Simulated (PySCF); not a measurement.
**C₂H₆O₄Si (SMILES C[Si](O)(O)OC=O): density, localisation and related maps**

```xyz
13

C    -0.8770    1.4076   -0.6847
Si   -0.2682   -0.3663   -0.4754
O    -1.1408   -1.3227    0.5020
O    -0.1607   -1.0428   -1.9312
O     1.3259   -0.3116    0.1228
C     1.6171   -0.2087    1.3877
O     0.8299   -0.1669    2.2915
H    -0.2597    1.9529   -1.3909
H    -1.8959    1.4261   -1.0556
H    -0.8561    1.9450    0.2594
H    -1.0798   -1.1749    1.4474
H     0.0509   -1.9685   -2.0337
H     2.7101   -0.1687    1.5430
```

Geometry: GFN2-xTB.

Theory: PySCF 2.14.0, PBE0/pcSseg-1, SCF density, gas phase, non-relativistic.

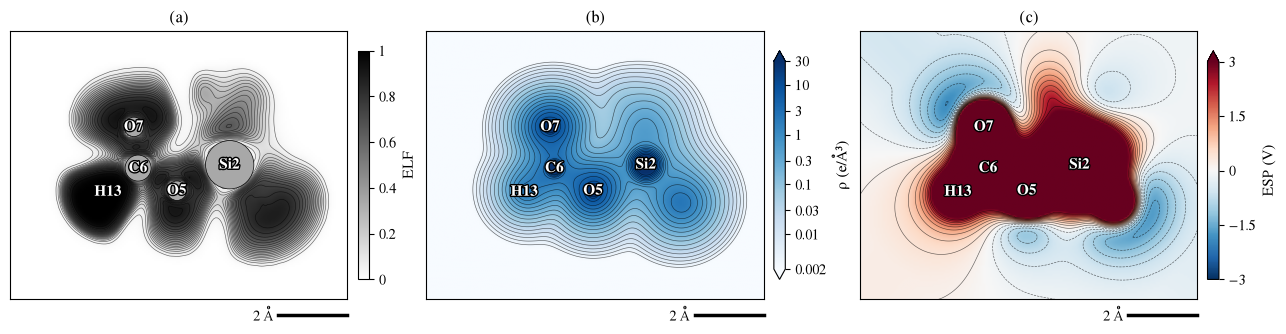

Figure 1. (a) ELF; (b) electron density; (c) electrostatic potential on the plane of atoms O7, C6 and H13. Grey discs cover the atomic cores in the ELF map.

What do the fields say about this system?

The section cuts through Si, O, C and H sites.
C–O (1.20 Å): ρ is about 3.4 e/Å³ halfway; the ELF peaks at about 0.85 between the atoms: a multiple bond.
C–O (1.30 Å): ρ is about 2.6 e/Å³ halfway; the ELF peaks at about 0.90 between the atoms: a short, strongly polar bond.
Si–O (1.70 Å): the density is about 1 e/Å³ at the midpoint; the ELF peaks at about 0.90 between the atoms, as expected for a polar covalent bond.
C–H (1.10 Å): the density is about 2.1 e/Å³ at the midpoint; the ELF climbs to about 1 towards the hydrogen, as it does in any bond to H (a covalent bond by its length).
The ELF also peaks beside O4, O5 and O7, away from the bonds: lone-pair regions.
In this plane, outside the dense part of the molecule, the potential is most negative (−1.9 V) near O7.

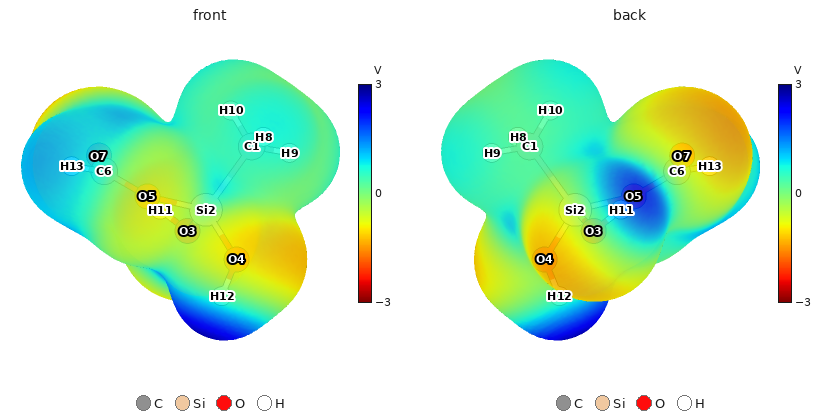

Figure 2. The electrostatic potential painted on the density surface at 0.002 e/bohr³, seen from the front and from behind; red is negative and blue positive.

Where is the surface potential most negative and most positive?

The most negative region (about −1.4 V) lies over O7, the most positive (about +2.6 V) over H12. O7 is a likely acceptor of a hydrogen bond.

How polar is the molecule by this calculation?

Its dipole moment is 1.07 D.

Cost: the PBE0/pcSseg-1 NMR shielding run behind this (13 atoms in its input) took 43 s (wall time) on one thread of Arm Neoverse N1, with a peak memory of 0.72 GiB. The host was shared with other jobs, which can slow a run.
